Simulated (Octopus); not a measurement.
# SVWN5 (scalar, in the pseudopotentials, sg15 potentials, pseudopotentials sg15, grid spacing 0.150022 angstrom) run of C2H3FO (acetyl fluoride)

What is the vertical singlet–triplet gap of C2H3FO (acetyl fluoride) at SVWN5 (scalar, in the pseudopotentials, sg15 potentials, pseudopotentials sg15, grid spacing 0.150022 angstrom)? 

Program for the calculation: Octopus 16.4.

2 further runs of the same task are left out: 2 set aside as unsound or not needed.

### Step 1. The structure to begin with

C2H3FO has 7 atoms, charge 0, and is taken as a singlet. As SMILES, `CC(=O)F`. The shape is that of a PBE0-D4/def2-TZVP optimisation.

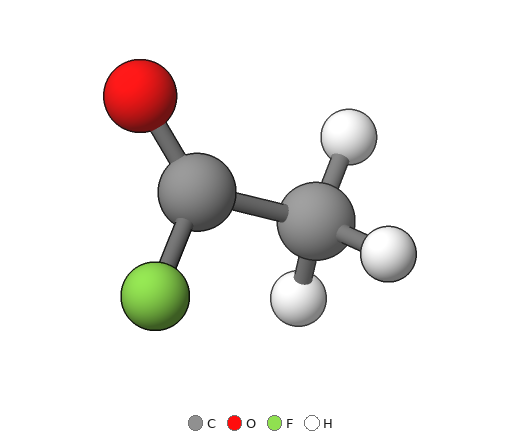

Viewed from a chosen angle; carbon grey, oxygen red, fluorine green, hydrogen white.

### Step 2. Energy and gradient at SVWN5 (scalar, in the pseudopotentials, sg15 potentials, pseudopotentials sg15, grid spacing 0.150022 angstrom)

File geometry.xyz:

```xyz
7

C      0.485310     0.015049     0.443641
C     -0.694890    -0.034351    -0.460579
O     -1.835410    -0.165691    -0.191769
F     -0.310690     0.097629    -1.749399
H      0.165320    -0.091901     1.476661
H      1.180650    -0.783141     0.176831
H      1.009710     0.962409     0.304611
```

Launch:

```bash
$ OMP_NUM_THREADS=1 octopus > gs.log
```

Output:

```text
Version                : 16.4
************************** Calculation Mode **************************
Input: [CalculationMode = gs]
Input: [SpinComponents = unpolarized]
******************************* Space ********************************
Octopus will run in 3 dimension(s).
Octopus will treat the system as periodic in 0 dimension(s).
Input: [AllElectronType = no]
Input: [PseudopotentialSet = sg15]
Reading Coordinates from geometry.xyz
****************************** Species *******************************
  Species 'C'
    type             : pseudopotential
    file format      : UPF2
    valence charge   : 4.0
    atomic number    :   6
    form on file     : kleinman-bylander
    lmax             : 1
    llocal           : -1
    projectors per l : 2
    total projectors : 4
    application form : kleinman-bylander
    orbitals         :  0
    bound orbitals   :  0
  Species 'O'
    type             : pseudopotential
    file format      : UPF2
    valence charge   : 6.0
    atomic number    :   8
    form on file     : kleinman-bylander
    lmax             : 1
    llocal           : -1
    projectors per l : 2
    total projectors : 4
    application form : kleinman-bylander
    orbitals         :  0
    bound orbitals   :  0
  Species 'F'
    type             : pseudopotential
    file format      : UPF2
    valence charge   : 7.0
    atomic number    :   9
    form on file     : kleinman-bylander
    lmax             : 1
    llocal           : -1
    projectors per l : 2
    total projectors : 4
    application form : kleinman-bylander
    orbitals         :  0
    bound orbitals   :  0
  Species 'H'
    type             : pseudopotential
    file format      : UPF2
    valence charge   : 1.0
    atomic number    :   1
    form on file     : kleinman-bylander
    lmax             : 0
    llocal           : -1
    projectors per l : 2
    total projectors : 2
    application form : kleinman-bylander
    orbitals         :  0
    bound orbitals   :  0
***************************** Symmetries *****************************
Symmetry elements : (sigma)
Symmetry group    : Cs
Input: [CurvMethod = curv_affine]
Input: [DerivativesStencil = stencil_star]
Input: [SmearingFunction = semiconducting]
Input: [SymmetrizeDensity = no]
******************************* States *******************************
Total electronic charge  =       24.000
Number of states         =       12
States block-size        =        4
************************** Parallelization ***************************
Info: Octopus will run in *serial*
******************************** Grid ********************************
Simulation Box:
  Type = minimum
  Radius  [A] =   5.000
Main mesh:
  Spacing [A] = ( 0.150, 0.150, 0.150)    volume/point [A^3] =      0.00338
  # inner mesh =     289122
  # total mesh =     369009
  Grid Cutoff [eV] =  1670.760704    Grid Cutoff [Ry] =   122.798658
Input: [StatesPack = yes]
** Warning:
**   The XCFunctional that you selected does not match the one used
**   to generate the pseudopotentials.
Input: [StatesOrthogonalization = cholesky_serial]
**************************** Theory Level ****************************
Input: [TheoryLevel = kohn_sham]
Exchange-correlation:
  Exchange
    Slater exchange (LDA)
  Correlation
    Vosko, Wilk & Nusair (VWN5) (LDA)
****************************** Hartree *******************************
Input: [DressedOrbitals = no]
The chosen Poisson solver is 'interpolating scaling functions'
Input: [FilterPotentials = filter_TS]
Info: Pseudopotential for C
  Radii for localized parts:
    local part     =  1.2 A
    non-local part =  1.1 A
    orbitals       =  0.0 A
Info: Pseudopotential for O
  Radii for localized parts:
    local part     =  1.2 A
    non-local part =  1.0 A
    orbitals       =  0.0 A
Info: Pseudopotential for F
  Radii for localized parts:
    local part     =  1.2 A
    non-local part =  1.1 A
    orbitals       =  0.0 A
Info: Pseudopotential for H
  Radii for localized parts:
    local part     =  1.0 A
    non-local part =  0.9 A
    orbitals       =  0.0 A
Input: [RelativisticCorrection = non_relativistic]
Input: [DFTULevel = dft_u_none]
Input: [MagneticConstrain = 0]
****************** Approximate memory requirements *******************
Mesh
  global  :       2.8 MiB
  local   :      11.3 MiB
  total   :      14.1 MiB
States
  real    :      33.8 MiB (par_kpoints + par_states + par_domains)
  complex :      67.6 MiB (par_kpoints + par_states + par_domains)
Info: Generating external potential
      done.
Input: [InteractionTiming = timing_exact]
Info: Octopus initialization completed.
Info: Starting calculation mode.
Info: Allocating ground state wave-functions
      Block       1 contains       4 states:       1 -       4
      Block       2 contains       4 states:       5 -       8
      Block       3 contains       4 states:       9 -      12
Info: Ground-state allocation done.
**************************** Eigensolver *****************************
Input: [Eigensolver = cg]
Input: [Preconditioner = pre_filter]
Input: [PreconditionerFilterFactor = 0.5000]
Input: [SubspaceDiagonalization = standard]
Input: [MixField = potential] (what to mix during SCF cycles)
Input: [MixingScheme = broyden]
Info: Mixing uses    4 steps and restarts after   20 steps.
Input: [LCAOStart = lcao_states]
Input: [LCAOScaleFactor = 1.000]
Input: [LCAOMaximumOrbitalRadius = 10.58 A]
** Warning:
**   The are no atomic orbitals available, cannot do LCAO.
Info: Unnormalized total charge =     23.999159
Info: Renormalized total charge =     24.000000
Info: Setting up Hamiltonian.
Orthogonalizing wavefunctions.
Info: Ground-state restart information will be written to 'restart/gs'.
Info: SCF using real wavefunctions.
Info: Starting SCF iteration.
*********************** SCF CYCLE ITER #    1 ************************
 etot  =  3.25105217E+03 abs_ev   =  2.96E+04 rel_ev   =  1.31E+01
 ediff =        1.19E+02 abs_dens =  4.30E+01 rel_dens =  1.79E+00
Converged eigenvectors: 0
#  State  Eigenvalue [eV]  Occupation    Error
      1        6.936535    2.000000   ( 2.8E+00)
      2       93.845883    2.000000   ( 4.9E+00)
      3       98.742857    2.000000   ( 5.2E+00)
      4       99.692169    2.000000   ( 5.2E+00)
      5      100.845467    2.000000   ( 5.2E+00)
      6      101.818161    2.000000   ( 5.2E+00)
      7      101.889769    2.000000   ( 5.2E+00)
      8      103.123423    2.000000   ( 5.2E+00)
      9      103.804918    2.000000   ( 5.2E+00)
     10      105.108574    2.000000   ( 5.2E+00)
     11      106.329401    2.000000   ( 5.2E+00)
     12      106.741872    2.000000   ( 5.2E+00)
                                                                     ^
*********************** SCF CYCLE ITER #    2 ************************
 etot  = -3.17996567E+03 abs_ev   =  3.74E+03 rel_ev   =  2.52E+00
 ediff =        2.36E+02 abs_dens =  4.48E+01 rel_dens =  1.87E+00
Converged eigenvectors: 0
#  State  Eigenvalue [eV]  Occupation    Error
      1      -91.002450    2.000000   ( 4.1E-01)
      2      -82.784869    2.000000   ( 9.2E-01)
      3      -68.219605    2.000000   ( 8.9E-01)
      4      -65.475685    2.000000   ( 8.5E-01)
      5      -64.388969    2.000000   ( 9.1E-01)
      6      -61.230044    2.000000   ( 8.3E-01)
      7      -58.605550    2.000000   ( 9.6E-01)
      8      -57.957819    2.000000   ( 8.7E-01)
      9      -56.945361    2.000000   ( 9.0E-01)
     10      -49.084862    2.000000   ( 9.0E-01)
     11      -45.630982    2.000000   ( 9.7E-01)
     12      -39.316682    2.000000   ( 9.5E-01)
                                                                     ^
[eigenvalue tables of the cycles between left out]
*********************** SCF CYCLE ITER #    3 ************************
 etot  = -2.56846839E+03 abs_ev   =  3.17E+02 rel_ev   =  2.73E-01
 ediff =        2.25E+01 abs_dens =  7.22E+00 rel_dens =  3.01E-01
*********************** SCF CYCLE ITER #    4 ************************
 etot  = -2.32754411E+03 abs_ev   =  1.61E+02 rel_ev   =  1.61E-01
 ediff =        8.85E+00 abs_dens =  1.98E+00 rel_dens =  8.26E-02
*********************** SCF CYCLE ITER #    5 ************************
 etot  = -2.09969201E+03 abs_ev   =  1.69E+02 rel_ev   =  2.03E-01
 ediff =        8.37E+00 abs_dens =  1.53E+00 rel_dens =  6.36E-02
*********************** SCF CYCLE ITER #    6 ************************
 etot  = -1.88129479E+03 abs_ev   =  1.61E+02 rel_ev   =  2.39E-01
 ediff =        8.03E+00 abs_dens =  1.19E+00 rel_dens =  4.96E-02
*********************** SCF CYCLE ITER #    7 ************************
 etot  = -1.40187978E+03 abs_ev   =  3.32E+02 rel_ev   =  9.72E-01
 ediff =        1.76E+01 abs_dens =  2.70E+00 rel_dens =  1.12E-01
*********************** SCF CYCLE ITER #    8 ************************
 etot  = -1.42747288E+03 abs_ev   =  1.81E+01 rel_ev   =  5.04E-02
 ediff =        9.41E-01 abs_dens =  3.23E-01 rel_dens =  1.35E-02
*********************** SCF CYCLE ITER #    9 ************************
 etot  = -1.44283030E+03 abs_ev   =  6.32E+00 rel_ev   =  1.73E-02
 ediff =        5.64E-01 abs_dens =  1.90E-01 rel_dens =  7.90E-03
*********************** SCF CYCLE ITER #   10 ************************
 etot  = -1.43575185E+03 abs_ev   =  7.13E+00 rel_ev   =  1.99E-02
 ediff =        2.60E-01 abs_dens =  7.89E-02 rel_dens =  3.29E-03
*********************** SCF CYCLE ITER #   11 ************************
 etot  = -1.43393960E+03 abs_ev   =  1.43E+00 rel_ev   =  4.00E-03
 ediff =        6.66E-02 abs_dens =  1.41E-02 rel_dens =  5.88E-04
*********************** SCF CYCLE ITER #   12 ************************
 etot  = -1.43672979E+03 abs_ev   =  1.45E+00 rel_ev   =  4.04E-03
 ediff =        1.03E-01 abs_dens =  3.32E-02 rel_dens =  1.38E-03
*********************** SCF CYCLE ITER #   13 ************************
 etot  = -1.43677141E+03 abs_ev   =  5.54E-02 rel_ev   =  1.55E-04
 ediff =        1.53E-03 abs_dens =  5.37E-03 rel_dens =  2.24E-04
*********************** SCF CYCLE ITER #   14 ************************
 etot  = -1.43673231E+03 abs_ev   =  5.03E-02 rel_ev   =  1.40E-04
 ediff =        1.44E-03 abs_dens =  1.88E-03 rel_dens =  7.84E-05
*********************** SCF CYCLE ITER #   15 ************************
 etot  = -1.43666398E+03 abs_ev   =  4.54E-02 rel_ev   =  1.27E-04
 ediff =        2.51E-03 abs_dens =  3.09E-03 rel_dens =  1.29E-04
*********************** SCF CYCLE ITER #   16 ************************
 etot  = -1.43674008E+03 abs_ev   =  5.20E-02 rel_ev   =  1.45E-04
 ediff =        2.80E-03 abs_dens =  8.89E-04 rel_dens =  3.71E-05
*********************** SCF CYCLE ITER #   17 ************************
 etot  = -1.43673098E+03 abs_ev   =  4.93E-03 rel_ev   =  1.38E-05
 ediff =        3.34E-04 abs_dens =  1.71E-04 rel_dens =  7.11E-06
*********************** SCF CYCLE ITER #   18 ************************
 etot  = -1.43670611E+03 abs_ev   =  1.40E-02 rel_ev   =  3.90E-05
 ediff =        9.14E-04 abs_dens =  3.17E-04 rel_dens =  1.32E-05
*********************** SCF CYCLE ITER #   19 ************************
 etot  = -1.43671244E+03 abs_ev   =  3.94E-03 rel_ev   =  1.10E-05
 ediff =        2.33E-04 abs_dens =  1.53E-04 rel_dens =  6.37E-06
*********************** SCF CYCLE ITER #   20 ************************
 etot  = -1.43671136E+03 abs_ev   =  1.30E-03 rel_ev   =  3.64E-06
 ediff =        4.00E-05 abs_dens =  4.25E-05 rel_dens =  1.77E-06
*********************** SCF CYCLE ITER #   21 ************************
 etot  = -1.43671000E+03 abs_ev   =  9.75E-04 rel_ev   =  2.72E-06
 ediff =        4.98E-05 abs_dens =  1.09E-05 rel_dens =  4.54E-07
Converged eigenvectors: 0
#  State  Eigenvalue [eV]  Occupation    Error
      1      -31.542360    2.000000   ( 1.3E-06)
      2      -27.194105    2.000000   ( 1.2E-06)
      3      -19.459609    2.000000   ( 1.7E-07)
      4      -15.355425    2.000000   ( 4.9E-07)
      5      -12.922067    2.000000   ( 3.5E-07)
      6      -12.775308    2.000000   ( 4.0E-07)
      7      -12.173449    2.000000   ( 9.9E-07)
      8      -10.730045    2.000000   ( 5.9E-07)
      9      -10.554825    2.000000   ( 4.0E-07)
     10       -9.583055    2.000000   ( 1.6E-06)
     11       -9.335559    2.000000   ( 2.5E-06)
     12       -7.466974    2.000000   ( 1.7E-06)
                                                                     ^
*********************** SCF CYCLE ITER #   22 ************************
 etot  = -1.43670981E+03 abs_ev   =  1.20E-04 rel_ev   =  3.34E-07
 ediff =        6.95E-06 abs_dens =  2.91E-06 rel_dens =  1.21E-07
Converged eigenvectors: 0
#  State  Eigenvalue [eV]  Occupation    Error
      1      -31.542354    2.000000   ( 3.4E-07)
      2      -27.194098    2.000000   ( 1.6E-07)
      3      -19.459606    2.000000   ( 8.9E-08)
      4      -15.355420    2.000000   ( 2.6E-07)
      5      -12.922063    2.000000   ( 8.1E-08)
      6      -12.775303    2.000000   ( 1.1E-07)
      7      -12.173443    2.000000   ( 1.7E-07)
      8      -10.730042    2.000000   ( 1.3E-07)
      9      -10.554823    2.000000   ( 3.0E-07)
     10       -9.583049    2.000000   ( 4.6E-07)
     11       -9.335553    2.000000   ( 2.8E-07)
     12       -7.466968    2.000000   ( 9.3E-07)
                                                                     ^
Info: SCF converged in   22 iterations
** Warning:
**   Some of the states are not fully converged!
Info: Number of matrix-vector products:       4427
Octopus emitted 3 warnings.
```

Wall time 68 s (1 thread of Arm Neoverse V2, shared host); peak memory 0.25 GiB.

(Continued in part 2 of 2.)
